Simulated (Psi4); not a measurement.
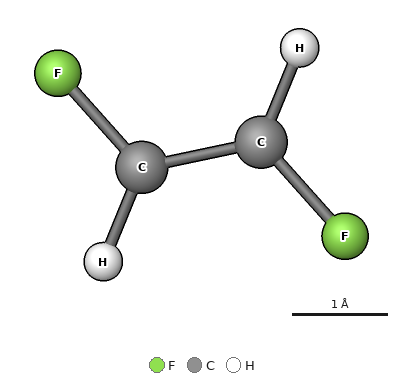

**Figure 1.** The starting structure (ball-and-stick view, seen at a tilt). Bond lengths as drawn: C–C 1.32 Å, C–F 1.33 Å and C–H 1.08 Å.

Geometry relaxation, with input and output: C₂H₂F₂ (part 1 of 2)

The run: geometry relaxation of C₂H₂F₂, SMILES FC=CF. Method and program: PBE0/def2-TZVP, RKS, dispersion D4 (Psi4 1.11).

The geometry comes from this level: own PBE0/def2-TZVP.

**Input file (c2h2f2.inp)**
```
memory 3300 MB

molecule system {
  F     -1.016480     0.003640    -1.437940
  C      0.070080     0.021730    -0.663160
  C     -0.045440    -0.035610     0.649740
  F      1.040840    -0.018700     1.424780
  H      1.007490     0.084540    -1.201240
  H     -0.983110    -0.098900     1.187330
  symmetry c1
}

set basis def2-TZVP
set scf_type df
set geom_maxiter 50
set max_force_g_convergence 0.0002

optimize("pbe0-d4")
print_variables()
```

Hardware: 2 threads of Intel Xeon @ 2.50GHz (Skylake/Cascade Lake), 176 GiB of memory available, shared host.

Launched with:
```bash
psi4 -i c2h2f2.inp -o c2h2f2.out -n 2
```

**What the program printed**
```
Psi4 1.11 release

gradient() will perform analytic gradient computation.

   => Loading Basis Set <=

    Name: DEF2-TZVP
    Role: ORBITAL
    Keyword: BASIS

   => PBE0-D4(BJ,EEQ)ATM: Empirical Dispersion <=

        a1 =       0.400856
        a2 =       5.029288
       alp =      16.000000
        s6 =       1.000000
        s8 =       1.200655
        s9 =       1.000000
        ga =       3.000000
        gc =       2.000000
        wf =       6.000000

         ---------------------------------------------------------
                                   SCF
                              RKS Reference
                        2 Threads,   3147 MiB Core
         ---------------------------------------------------------

  ==> Geometry <==

    Molecular point group: c1
    Full point group: C1

    Geometry (in Angstrom), charge = 0, multiplicity = 1:

       Center              X                  Y                   Z               Mass
    ------------   -----------------  -----------------  -----------------  -----------------
         F           -1.028712804668     0.010937772112    -1.431299451335    18.998403162730
         C            0.057847195332     0.029027772112    -0.656519451335    12.000000000000
         C           -0.057672804668    -0.028312227888     0.656380548665    12.000000000000
         F            1.028607195332    -0.011402227888     1.431420548665    18.998403162730
         H            0.995257195332     0.091837772112    -1.194599451335     1.007825032230
         H           -0.995342804668    -0.091602227888     1.193970548665     1.007825032230

  Running in c1 symmetry.

  Rotational constants: A =      1.94043  B =      0.13518  C =      0.12638 [cm^-1]
  Rotational constants: A =  58172.51954  B =   4052.71379  C =   3788.76184 [MHz]
  Nuclear repulsion =  111.547691544948194

  Charge       = 0
  Multiplicity = 1
  Electrons    = 32
  Nalpha       = 16
  Nbeta        = 16

  ==> Algorithm <==

  SCF Algorithm Type is DF.
  DIIS enabled.
  MOM disabled.
  Fractional occupation disabled.
  Guess Type is SAD.
  Energy threshold   = 1.00e-08
  Density threshold  = 1.00e-08
  Integral threshold = 1.00e-12

  ==> Primary Basis <==

  Basis Set: DEF2-TZVP
    Blend: DEF2-TZVP
    Number of shells: 52
    Number of basis functions: 136
    Number of Cartesian functions: 156
    Spherical Harmonics?: true
    Max angular momentum: 3

  ==> DFT Potential <==

   => LibXC <=

    Version 7.1.2

   => Composite Functional: PBE0-D4BJEEQATM <=

    PBE0-d4bjeeqatm Hyb-GGA Exchange-Correlation Functional

    Deriv               =              1
    GGA                 =           TRUE
    Meta                =          FALSE

    Exchange Hybrid     =           TRUE
    MP2 Hybrid          =          FALSE

   => Exchange Functionals <=

    0.7500   Perdew, Burke & Ernzerhof

   => Exact (HF) Exchange <=

    0.2500               HF

   => Correlation Functionals <=

    1.0000   Perdew, Burke & Ernzerhof

   => LibXC Density Thresholds  <==

    XC_HYB_GGA_XC_PBEH:  1.00E-15

   => Molecular Quadrature <=

    Radial Scheme          =       TREUTLER
    Pruning Scheme         =           NONE
    Nuclear Scheme         =       TREUTLER

    Blocking Scheme        =         OCTREE
    BS radius alpha        =              1
    Pruning alpha          =              1
    Radial Points          =             75
    Spherical Points       =            302
    Total Points           =         130903
    Total Blocks           =           1039
    Max Points             =            256
    Max Functions          =            132
    Weights Tolerance      =       1.00E-15

   => Loading Basis Set <=

    Name: (DEF2-TZVP AUX)
    Role: JKFIT
    Keyword: DF_BASIS_SCF

  ==> Integral Setup <==

  DFHelper Memory: AOs need 0.050 GiB; user supplied 1.900 GiB.
  SCF_SUBTYPE=INCORE selected. In-core MEM_DF algorithm will be used.
  Using in-core AOs.

  ==> MemDFJK: Density-Fitted J/K Matrices <==

    J tasked:                   Yes
    K tasked:                   Yes
    wK tasked:                   No
    Memory [MiB]:              1945
    Algorithm:                 Core
    Schwarz Cutoff:           1E-12
    Mask sparsity (%):       4.2063
    Fitting Condition:        1E-10

   => Auxiliary Basis Set <=

  Basis Set: (DEF2-TZVP AUX)
    Blend: DEF2-UNIVERSAL-JKFIT
    Number of shells: 112
    Number of basis functions: 340
    Number of Cartesian functions: 404
    Spherical Harmonics?: true
    Max angular momentum: 4

  Cached 100.0% of DFT collocation blocks in 0.405 [GiB].

  Minimum eigenvalue in the overlap matrix is 1.6951196950E-04.
  Reciprocal condition number of the overlap matrix is 2.5372070835E-05.
    Using symmetric orthogonalization.

  ==> Pre-Iterations <==

  SCF Guess: Superposition of Atomic Densities via on-the-fly atomic UHF (no occupation information).

   -------------------------
    Irrep   Nso     Nmo
   -------------------------
     A        136     136
   -------------------------
    Total     136     136
   -------------------------

  ==> Iterations <==

                           Total Energy        Delta E     RMS |[F,P]|

   @DF-RKS iter SAD:  -276.44498351198052   -2.76445e+02   0.00000e+00
   @DF-RKS iter   1:  -276.77692241596134   -3.31939e-01   3.65362e-03 DIIS/ADIIS
   @DF-RKS iter   2:  -276.80901018534098   -3.20878e-02   2.99139e-03 DIIS/ADIIS
   @DF-RKS iter   3:  -276.88795363764456   -7.89435e-02   4.45845e-04 DIIS/ADIIS
   @DF-RKS iter   4:  -276.88887835303484   -9.24715e-04   2.08493e-04 DIIS/ADIIS
   @DF-RKS iter   5:  -276.88910271801348   -2.24365e-04   2.47573e-05 DIIS
   @DF-RKS iter   6:  -276.88910601481950   -3.29681e-06   1.49117e-06 DIIS
   @DF-RKS iter   7:  -276.88910603440172   -1.95822e-08   2.78132e-07 DIIS
   @DF-RKS iter   8:  -276.88910603495725   -5.55531e-10   6.02487e-08 DIIS
   @DF-RKS iter   9:  -276.88910603496589   -8.64020e-12   4.57693e-08 DIIS
   @DF-RKS iter  10:  -276.88910603498448   -1.85878e-11   6.05532e-09 DIIS
  Energy and wave function converged.

  ==> Post-Iterations <==

   Electrons on quadrature grid:
      Ntotal   =   31.9999943699 ; deviation = -5.630e-06

    Orbital Energies [Eh]
    ---------------------

    Doubly Occupied:

       1A    -24.795477     2A    -24.795441     3A    -10.313298
       4A    -10.312270     5A     -1.276763     6A     -1.272539
       7A     -0.808563     8A     -0.653585     9A     -0.581050
      10A     -0.568100    11A     -0.509745    12A     -0.508692
      13A     -0.482705    14A     -0.437061    15A     -0.394994
      16A     -0.277670

    Virtual:

      17A      0.010471    18A      0.055390    19A      0.086687
      20A      0.097308    21A      0.134483    22A      0.209483
      23A      0.226521    24A      0.238289    25A      0.287752
      26A      0.296076    27A      0.320250    28A      0.343872
      29A      0.374192    30A      0.416023    31A      0.496444
      32A      0.520042    33A      0.536100    34A      0.546765
      35A      0.633865    36A      0.653428    37A      0.685386
      38A      0.715356    39A      0.725788    40A      0.741571
      41A      0.778680    42A      0.887273    43A      0.928980
      44A      0.938050    45A      0.989572    46A      1.021580
      47A      1.073543    48A      1.185616    49A      1.212092
      50A      1.275393    51A      1.388435    52A      1.449777
      53A      1.509063    54A      1.526740    55A      1.625020
      56A      1.706398    57A      1.718317    58A      1.793536
      59A      1.830051    60A      1.861060    61A      1.981679
      62A      2.106509    63A      2.129419    64A      2.135761
      65A      2.188302    66A      2.197304    67A      2.217957
      68A      2.319531    69A      2.378039    70A      2.405822
      71A      2.436399    72A      2.537890    73A      2.556131
      74A      2.660477    75A      2.680905    76A      2.785743
      77A      2.790701    78A      2.797288    79A      2.886872
      80A      2.962715    81A      2.999604    82A      3.011299
      83A      3.035104    84A      3.064455    85A      3.120678
      86A      3.217311    87A      3.250392    88A      3.254708
      89A      3.294732    90A      3.355906    91A      3.375217
      92A      3.393939    93A      3.397515    94A      3.562990
      95A      3.720793    96A      3.797857    97A      3.817137
      98A      3.834744    99A      3.926080   100A      4.107431
     101A      4.183248   102A      4.299163   103A      4.337600
     104A      4.549321   105A      4.558336   106A      4.705431
     107A      5.238545   108A      5.292907   109A      6.871212
     110A      6.871652   111A      6.876504   112A      6.879845
     113A      6.966183   114A      6.976052   115A      7.007436
     116A      7.021864   117A      7.231495   118A      7.248960
     119A      7.269186   120A      7.316145   121A      7.478643
     122A      7.598535   123A      8.333420   124A      8.343884
     125A      8.378005   126A      8.437133   127A      8.765079
     128A      8.768198   129A      8.868307   130A      8.883292
     131A      8.989156   132A      9.021288   133A     22.204350
     134A     22.886303   135A     57.177399   136A     57.242588

    Final Occupation by Irrep:
              A
    DOCC [    16 ]
    NA   [    16 ]
    NB   [    16 ]

  @DF-RKS Final Energy:  -276.88910603498448

   => Energetics <=

    Nuclear Repulsion Energy =            111.5476915449481936
    One-Electron Energy =                -603.4686897216479338
    Two-Electron Energy =                 239.4726783906473315
    DFT Exchange-Correlation Energy =     -24.4387655476961676
    Empirical Dispersion Energy =          -0.0020207012359117
    VV10 Nonlocal Energy =                  0.0000000000000000
    Total Energy =                       -276.8891060349844793

Computation Completed

Properties will be evaluated at   0.000000,   0.000000,   0.000000 [a0]

Properties computed using the SCF density matrix

 Multipole Moments:

 ------------------------------------------------------------------------------------
     Multipole            Electronic (a.u.)      Nuclear  (a.u.)        Total (a.u.)
 ------------------------------------------------------------------------------------

 L = 1.  Multiply by 2.5417464519 to convert [e a0] to [Debye]
 Dipole X            :          0.0002098            0.0000194            0.0002292
 Dipole Y            :         -0.0005915            0.0006590            0.0000675
 Dipole Z            :          0.0007001           -0.0007038           -0.0000037
 Magnitude           :                                                    0.0002389

 ------------------------------------------------------------------------------------

	total time  =          6 seconds =       0.10 minutes

         ------------------------------------------------------------
                                   SCF GRAD
         ------------------------------------------------------------

  ==> Geometry <==

    Molecular point group: c1
    Full point group: C1

    Geometry (in Angstrom), charge = 0, multiplicity = 1:
```

Cost: the Psi4 run behind this (6 atoms in its input) took 12 s of wall time on 2 threads of Intel Xeon Platinum 8259CL (Skylake/Cascade Lake). The machine was shared with other jobs, which can slow a run.
